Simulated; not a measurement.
# Bands, cutoff and cost in G0W0 for GeH/GeH (chair multilayer)

Aim: see how the G0W0 gap of GeH/GeH (chair multilayer) on PBE moves with empty bands and screening cutoff, and what each rung costs.

Calculated with an electronic-structure code; G0W0 on PBE, plane waves, PAW; PAW set soft_1.

## 1. Set-up

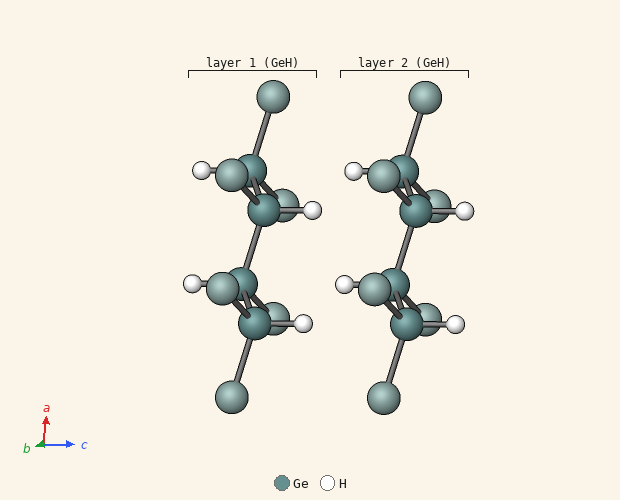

The cell as given, from the side, with the c axis across the page (germanium teal, hydrogen white). 2×1×1 cells are drawn. Some periodic images of atoms are drawn too.

The cell holds 8 atoms: 4 Ge and 4 H. Its edges and angles: a = 4.047 Å, b = 4.047 Å, c = 40.600 Å, α = 90.0°, β = 90.0°, γ = 120.0°. Regions: layer 1 (GeH), 4 atoms (2 Ge and 2 H); layer 2 (GeH), 4 atoms (2 Ge and 2 H). Vacuum lies along c.

Coordinates:

```cif
data_structure
_symmetry_space_group_name_H-M 'P 1'
_symmetry_Int_Tables_number 1
_cell_length_a 4.0469
_cell_length_b 4.0469
_cell_length_c 40.6000
_cell_angle_alpha 90.000
_cell_angle_beta 90.000
_cell_angle_gamma 120.000
_cell_volume 575.83
loop_
_atom_site_label
_atom_site_type_symbol
_atom_site_fract_x
_atom_site_fract_y
_atom_site_fract_z
_atom_site_occupancy
Ge1 Ge 0.33333 0.66667 0.44937 1
Ge2 Ge 0.66667 0.33333 0.43126 1
H3 H 0.33333 0.66667 0.48746 1
H4 H 0.66667 0.33333 0.39308 1
Ge5 Ge 0.33333 0.66667 0.56874 1
Ge6 Ge 0.66667 0.33333 0.55063 1
H7 H 0.33333 0.66667 0.60692 1
H8 H 0.66667 0.33333 0.51254 1
```

The structure was relaxed with PBE-D3(BJ). The runs that relaxed it are not among those shown. The Coulomb interaction is cut off across the vacuum.

## 2. 193 empty bands, screening to 28 eV

G0W0 replaces the xc potential by the self-energy, built once from these orbitals. Only a window of levels is corrected, while the sums run over the empty bands that the input names. This step takes PAW set soft_1 files.

input.yaml reads:

```yaml
crystal:
  lattice:
    - [4.0468565265, 0.0, 0.0]
    - [-2.0234282633, 3.5046805574, 0.0]
    - [0.0, 0.0, 40.6]
  atoms:
    - { symbol: Ge, position: [0.3333333333, 0.6666666667, 0.4493656809] }
    - { symbol: Ge, position: [0.6666666667, 0.3333333333, 0.4312639235] }
    - { symbol: H, position: [0.3333333333, 0.6666666667, 0.4874590013] }
    - { symbol: H, position: [0.6666666667, 0.3333333333, 0.3930794254] }
    - { symbol: Ge, position: [0.3333333333, 0.6666666667, 0.5687360765] }
    - { symbol: Ge, position: [0.6666666667, 0.3333333333, 0.5506343191] }
    - { symbol: H, position: [0.3333333333, 0.6666666667, 0.6069205746] }
    - { symbol: H, position: [0.6666666667, 0.3333333333, 0.5125409987] }
  periodic: [true, true, false]
kpoints:
  mp_grid: { grid: [3, 3, 1] }
hamiltonian:
  xc: pbe
  pseudopotentials: { kind: paw, paw: { folder: soft_1 } }
scf:
  occupations: { method: fixed }
gw:
  n_empty_bands: 193
  ecut_chi: 28
  qp_bands: [v2, c2]
  qp_kpoints: band_edges
  screening: { model: contour_deformation }
```

The run is started by

```bash
$ dft run input.yaml --threads 4 --pin off --max-ram 17510MiB --backend cpu --events-out ev --progress --plain --runs-dir out
```

Numbers of over 12 decimals in the logs are rounded to 6 here.

What it wrote:

```text
Engine: dft, x86_64-unknown-linux-gnu
Pseudopotentials: kind: paw
Pseudopotential: Ge, paw, valence charge 14, recommended cutoff 420 eV (normal), soft_1/Ge.paw
Pseudopotential: H, paw, valence charge 1, recommended cutoff 420 eV (normal), soft_1/H.paw
Functional definition: PBE
  parameter kappa = 0.804
  parameter beta = 0.066725
  exchange = pbe_x(kappa = kappa, mu = beta*pi^2/3)
  correlation = pbe_c(beta = beta)
Crystal: 8 atoms, lattice volume = 575.827 Å³
Basis set: ecut = 420 eV, 11295 PW (Γ)
Bands: 38, of which v1, the nominal top of the filled ones, is band 30 counted from 1 (29 counted from 0)
Symmetry: 12 space group operations
Space group: P-3m1 (ITA 164), of the structure as read, at distance tolerance 8.3e-5 Å
k-points: 3 of 9
Non-local potential: Ge, projectors of the file, l = 0: 2, l = 1: 2, l = 2: 3, l = 3: 1
Non-local potential: H, projectors of the file, l = 0: 2, l = 1: 1
PAW form: soft (Blöchl's): semilocal exchange-correlation on the pseudo side does not see the compensation charge
PAW one-centre angular grid: Ge, 590 points (default); XC on 64 Gauss nodes
PAW one-centre angular grid: H, 110 points (default); XC on 64 Gauss nodes
Initial density: superposition of atomic densities (neutral atoms: chi_scale 0, normalization atom)
Initial wavefunctions: pseudopotential atomic-orbital guess
Functional: x = pbe(κ = 0.804, μ = 0.219515), c = pbe(β = 0.066725)
SCF iter   1: F=—  HF=-17242.826510 eV  |F-HF|=—  |Δ(HF+E_count)|=         —  Δρ=2.79e-2  dr2=3.71e0  ethr=3.10e-3  ⟨swp⟩=6.0  Hψ=442  notcnv=0  defer=17
preconditioner: auto → Resta (q_TF=auto, 1.872 Å⁻¹)  ε∞=1.5  [insulator: Δε(μ)=0.991 eV  Ē_g=9.636 eV  n_scr=66 (ndim 8)  ℏωp=6.9 eV  f_vac=0.733  ε∞_Penn≈1.5  vacuum switching on, ρ_ref=6.7e-3 e/Å³]
SCF iter   2: F=—  HF=-17242.014225 eV  |F-HF|=—  |Δ(HF+E_count)|=   8.12e-1  Δρ=1.22e-2  dr2=7.53e-1  ethr=3.10e-3  ⟨swp⟩=2.3  Hψ=168  notcnv=0  defer=17
SCF iter   3: F=—  HF=-17241.862510 eV  |F-HF|=—  |Δ(HF+E_count)|=   1.52e-1  Δρ=1.82e-3  dr2=6.41e-2  ethr=1.25e-3  ⟨swp⟩=3.0  Hψ=153  notcnv=0  defer=17
SCF iter   4: F=—  HF=-17241.854559 eV  |F-HF|=—  |Δ(HF+E_count)|=   7.95e-3  Δρ=9.87e-4  dr2=2.38e-2  ethr=1.07e-4  ⟨swp⟩=4.0  Hψ=175  notcnv=0  defer=17
SCF iter   5: F=—  HF=-17241.851741 eV  |F-HF|=—  |Δ(HF+E_count)|=   2.82e-3  Δρ=3.83e-4  dr2=1.89e-3  ethr=3.96e-5  ⟨swp⟩=3.0  Hψ=148  notcnv=0  defer=17
SCF iter   6: F=—  HF=-17241.851943 eV  |F-HF|=—  |Δ(HF+E_count)|=   2.02e-4  Δρ=8.81e-5  dr2=6.83e-5  ethr=3.16e-6  ⟨swp⟩=3.7  Hψ=231  notcnv=0  defer=17
SCF iter   7: F=—  HF=-17241.851970 eV  |F-HF|=—  |Δ(HF+E_count)|=   2.69e-5  Δρ=2.66e-5  dr2=3.25e-6  ethr=1.14e-7  ⟨swp⟩=2.0  Hψ=213  notcnv=0  defer=17
SCF iter   8: F=—  HF=-17241.851975 eV  |F-HF|=—  |Δ(HF+E_count)|=   4.34e-6  Δρ=5.77e-6  dr2=3.05e-7  ethr=5.41e-9  ⟨swp⟩=3.7  Hψ=237  notcnv=0  defer=17
SCF iter   9: F=-17241.851975 eV  HF=-17241.851975 eV  |F-HF|=3.03e-9  |Δ(HF+E_count)|=   8.07e-8  Δρ=1.64e-6  dr2=2.53e-8  ethr=1.67e-10  ⟨swp⟩=17.0  Hψ=565  notcnv=0
SCF 1 converged in 9 iterations: F = -17241.851975 eV  dr2 = 2.53e-8
  greatest PAW one-centre occupation: 0.998 electrons in one spin orbital (limit 2), on the Ge atom at site 5 (counted from 0), in its partial waves of l = 2
NSCF: frozen V_eff on 3 k-points
G₀W₀ screening: q 1/3
[... further progress lines ...]
NSCF: frozen V_eff on 1 k-points
SCF converged after 9 iterations
Free energy (F): -17241.851975 eV
Harris-Foulkes:  -17241.851975 eV  (|F-HF|=3.03e-9)
Internal energy: -17241.851975 eV  (E = F + TS)
E sigma→0 (E₀):  -17241.851975 eV
Fermi energy:    -4.804689 eV
--- Per-component energies (eV) ---
  E_band       = -1340.861713
  E_kinetic    = 423.299399
  E_local      = -176786.020331  (includes V_loc(G=0)·N_el)
  E_nonlocal   = 879.067054
  E_hartree    = 87813.567412
  E_xc         = -319.314268
  E_vxc        = -302.719029  (∫ρ·V_xc dr)
  E_paw        = -8062.804123  (= ΣΔE_a)
  E_vpaw       = -1181.636863  (= ΣTr[D̂ρ^β])
  E_aug_tail   = -0.003644  (compensation charges beyond the density's cutoff)
  E_ewald      = 78810.356527
  E_smearing   = -0.000000  (= −TS)
  E_closure    = 0.000000  (closes the sum)
  Σ components = -17241.851975   (vs F -17241.851975, Δ=0.00e0)
--- Band table (eV) ---
  k-point 0: bands = [... 26 lower, -4.8591, -4.8591, -4.8047, -4.8047, -3.8591, -3.5808, -1.0181 (-1.0181°), -0.7486, ... 4 higher]
  k-point 1: bands = [... 26 lower, -7.5250, -7.2968, -6.1045, -6.0402, -2.8822, -2.6068, -0.9986, -0.5542 (-0.5542°), ... 4 higher]
  k-point 2: bands = [... 26 lower, -8.1253, -8.0351, -7.6566, -7.6566, -1.0528, -0.8526, -0.8526, 0.0125, ... 4 higher]
  ° read free of the cell's end (the report's vacuum.weakly_bound_levels)
--- G₀W₀: contour deformation, 6 samples at zero and on the imaginary axis and 1 off it, 9 q-points, 193 empty bands' worth ---
  eigenvalues of the whole cell's RPA ε∞ on this k-mesh (on a slab, of 1 + 4πα/V) = 1.1789, 20.7644, 20.7644; static W/v taken at q = 0 is 0.220119
  bands read: the sum over 223 bands ends inside a degenerate multiplet in 1 slot, whose members it reads at an even weight; the widest, k=2: bands 223 to 224 (counted from 1) at 1/2 each
  gw.qp_kpoints: band_edges: 2 of 3 stored k-points solved, in 1 pass; an edge of the gap read off the rows below is read off those points alone
    valence top: of the k-points left out ik 2 came nearest to being solved in a further pass, in band 29 (counted from 1, as in the quasiparticle table): it holds the edge there only if its correction is more favourable than any solved in that band by at least 2.852 eV; those differ by 0.117 eV
    conduction bottom: of the k-points left out ik 2 came nearest to being solved in a further pass, in band 31 (counted from 1, as in the quasiparticle table): it holds the edge there only if its correction is more favourable than any solved in that band by at least 2.458 eV; those differ by 0.349 eV
    ik  band        ε_KS         Σx   Σc(E_QP)       V_xc       Z   E_QP_lin       E_QP  E_QP is
     0    29     -4.8047   -15.9321     2.1940   -13.9367  0.7012    -4.6081    -4.6060  root
     0    30     -4.8047   -15.9321     2.1940   -13.9367  0.7012    -4.6081    -4.6060  root
     0    31     -3.8591   -10.0336    -3.5703   -14.3184  0.7109    -3.0992    -3.1447  root
     0    32     -3.5808    -9.5280    -3.6067   -13.7540  0.6999    -2.9194    -2.9615  root
     1    29     -6.1045   -15.3670     2.4384   -13.0104  0.6877    -6.0230    -6.0226  root
     1    30     -6.0402   -15.4361     2.4210   -13.1151  0.6903    -5.9406    -5.9401  root
     1    31     -2.8822    -7.3573    -3.6560   -11.3789  0.7112    -2.5081    -2.5166  root
     1    32     -2.6068    -7.6907    -3.7715   -11.8757  0.6981    -2.1788    -2.1933  root
```

Elapsed: 5.7 s, on 4 threads of AMD EPYC 9R45, shared host; peak memory 1.4 GiB.

This step gave:

```
bands summed                                 : 223
plane waves in the screening matrix          : 197
q-points in the mesh                         : 9
G0W0 gap on the mesh                         : 1.461 eV
k of the valence top                         : 0, 0, 0
k of the conduction bottom                   : 0, 0, 0
starting gap on the mesh                     : 0.9456 eV
Z at the valence top                         : 0.7012
Z at the conduction bottom                   : 0.7109
least direct G0W0 gap on the computed points : 1.461 eV
```

The gap on the mesh goes from 0.95 eV to 1.46 eV, a correction of +0.52 eV. Between the two edge states, bare exchange in place of the xc potential would open the gap by 6.28 eV, and correlation takes back 5.76 eV.

## 3. 462 empty bands, screening to 50 eV

Bands and screening cutoff are moved together, since each hides the error of the other.

Changes to input.yaml since step 2:

```diff
@@ -22,5 +22,6 @@
   occupations: { method: fixed }
+  convergence: { dr2_threshold: 1.0e-10 }
 gw:
-  n_empty_bands: 193
-  ecut_chi: 28
+  n_empty_bands: 462
+  ecut_chi: 50.0
   qp_bands: [v2, c2]
```

What it wrote:

```text
[...]
Crystal: 8 atoms, lattice volume = 575.827 Å³
Basis set: ecut = 420 eV, 11295 PW (Γ)
Bands: 38, of which v1, the nominal top of the filled ones, is band 30 counted from 1 (29 counted from 0)
Symmetry: 12 space group operations
[...]
k-points: 3 of 9
[...]
SCF iter   1: F=—  HF=-17242.826510 eV  |F-HF|=—  |Δ(HF+E_count)|=         —  Δρ=2.79e-2  dr2=3.71e0  ethr=3.10e-3  ⟨swp⟩=6.0  Hψ=442  notcnv=0  defer=17
[...]
SCF iter  12: F=-17241.851975 eV  HF=-17241.851975 eV  |F-HF|=4.37e-11  |Δ(HF+E_count)|=  5.09e-11  Δρ=6.08e-8  dr2=2.33e-11  ethr=1.00e-12  ⟨swp⟩=3.0  Hψ=228  notcnv=0
SCF 1 converged in 12 iterations: F = -17241.851975 eV  dr2 = 2.33e-11
[...]
NSCF: frozen V_eff on 3 k-points
G₀W₀ screening: q 1/3
[... further progress lines ...]
[...]
SCF converged after 12 iterations
Free energy (F): -17241.851975 eV
[...]
Internal energy: -17241.851975 eV  (E = F + TS)
E sigma→0 (E₀):  -17241.851975 eV
Fermi energy:    -4.804688 eV
[...]
--- Band table (eV) ---
  k-point 0: bands = [... 26 lower, -4.8591, -4.8591, -4.8047, -4.8047, -3.8591, -3.5808, -1.0181 (-1.0181°), -0.7486, ... 4 higher]
  k-point 1: bands = [... 26 lower, -7.5250, -7.2968, -6.1045, -6.0402, -2.8822, -2.6067, -0.9986, -0.5542 (-0.5542°), ... 4 higher]
  k-point 2: bands = [... 26 lower, -8.1253, -8.0351, -7.6566, -7.6566, -1.0528, -0.8527, -0.8527, 0.0125, ... 4 higher]
  ° read free of the cell's end (the report's vacuum.weakly_bound_levels)
[...]
0    29     -4.8047   -15.9321     1.8737   -13.9368  0.6965    -4.9271    -4.9263  root
     0    30     -4.8047   -15.9321     1.8737   -13.9368  0.6965    -4.9271    -4.9263  root
     0    31     -3.8591   -10.0336    -3.7506   -14.3184  0.7053    -3.3054    -3.3249  root
     0    32     -3.5808    -9.5280    -3.7879   -13.7540  0.6946    -3.1273    -3.1426  root
     1    29     -6.1045   -15.3670     2.1543   -13.0104  0.6841    -6.3094    -6.3067  root
     1    30     -6.0402   -15.4360     2.1309   -13.1151  0.6865    -6.2323    -6.2302  root
     1    31     -2.8822    -7.3573    -3.8143   -11.3789  0.7089    -2.6721    -2.6750  root
     1    32     -2.6067    -7.6907    -3.9419   -11.8757  0.6954    -2.3591    -2.3637  root
```

It took 16 s on 4 threads; peak memory 3 GiB; 59 s of CPU time.

Numbers from this step:

```yaml
bands_summed: 492
plane_waves_in_the_screening_matrix: 485
q_points_in_the_mesh: 9
g0w0_gap_on_the_mesh: 1.601 eV
k_of_the_valence_top: 0, 0, 0
k_of_the_conduction_bottom: 0, 0, 0
starting_gap_on_the_mesh: 0.9456 eV
z_at_the_valence_top: 0.6965
z_at_the_conduction_bottom: 0.7053
least_direct_g0w0_gap_on_the_computed_points: 1.601 eV
```

Against the run with 3×3×1 mesh, 193 empty bands, screening to 28 eV, PAW set soft_1 files, the gap moves by +0.14 eV.

## 4. The runs together

Times are wall times on 4 threads of AMD EPYC 9R45, shared host, good to a factor of about two.

```csv
mesh,files,frequency,bands summed,cutoff (eV),start (eV),G0W0 (eV),time,host memory (GiB)
3×3×1,PAW set soft_1,contour deformation,223,28,0.946,1.461,5.7 s,1.4
3×3×1,PAW set soft_1,contour deformation,492,50,0.946,1.601,16 s,3.0
```

How the two edges are built up, in eV (the quasiparticle level is the starting level plus Σx plus Σc less Vxc):

```csv
run,edge,start,Σx,Σc,Vxc,Z,QP
223 bands,valence top,-4.80,-15.93,2.19,-13.94,0.70,-4.61
223 bands,conduction bottom,-3.86,-10.03,-3.57,-14.32,0.71,-3.14
492 bands,valence top,-4.80,-15.93,1.87,-13.94,0.70,-4.93
492 bands,conduction bottom,-3.86,-10.03,-3.75,-14.32,0.71,-3.32
```

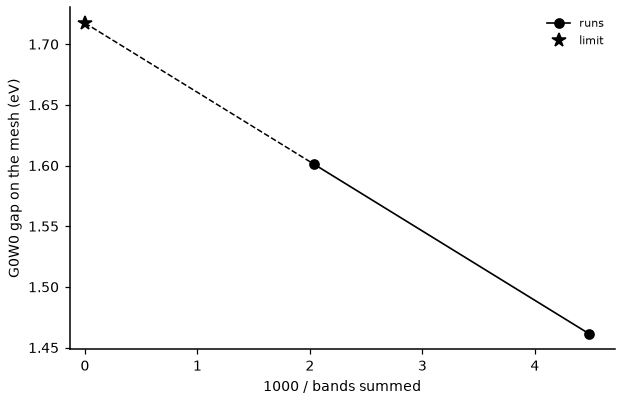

The gap against one over the number of bands; the dashed line carries the two highest rungs to the limit.

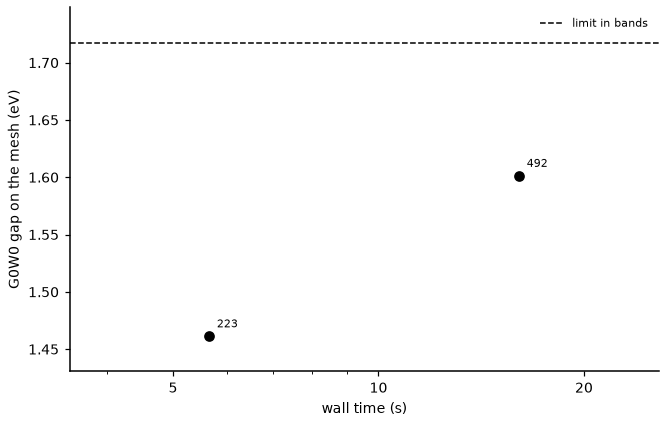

Result against wall time.

## 5. Summary of results

```
223 bands, 28 eV                    : 1.461 eV
492 bands, 50 eV                    : 1.601 eV
estimated limit in bands and cutoff : 1.72 eV
mesh and start                      : 3×3×1, PBE
```

What this shows: A line in one over the bands through the two rungs gives 1.72 eV, +0.12 eV from the top rung; with two points alone it is an unchecked estimate. The rungs stand 0.26 eV (223 bands) and 0.12 eV (492 bands) from it. From 223 to 492 bands the gap moves by +0.14 eV while the time grows 2.8-fold. Σc changes by −0.32 eV at the valence top and −0.18 eV at the conduction bottom, so both edges matter. The mesh in the plane is coarse for a sheet; gap and any exciton binding can still move on denser ones. The many-body steps are scalar-relativistic: spin-orbit coupling is not in them.

[Paths, hosts, dates, memory and timing lines, banners, echoed tables and standing remarks are left out of the program output.]

[Logs are printed without paths, hosts, clocks, repeated set-up lines and the standing remarks that a program may print on its own settings, such as how far it seeks lower states.]

[Runs of the session that timed out or met a known fault of the program may be left out.]

[Cells called generated may have been cut or substituted from an entry of the Crystallography Open Database or the Materials Project.]

[Hosts, paths, dates, database ids (printed as entryN), source tags and the programs' standing remarks are cut or masked in the printed files.]
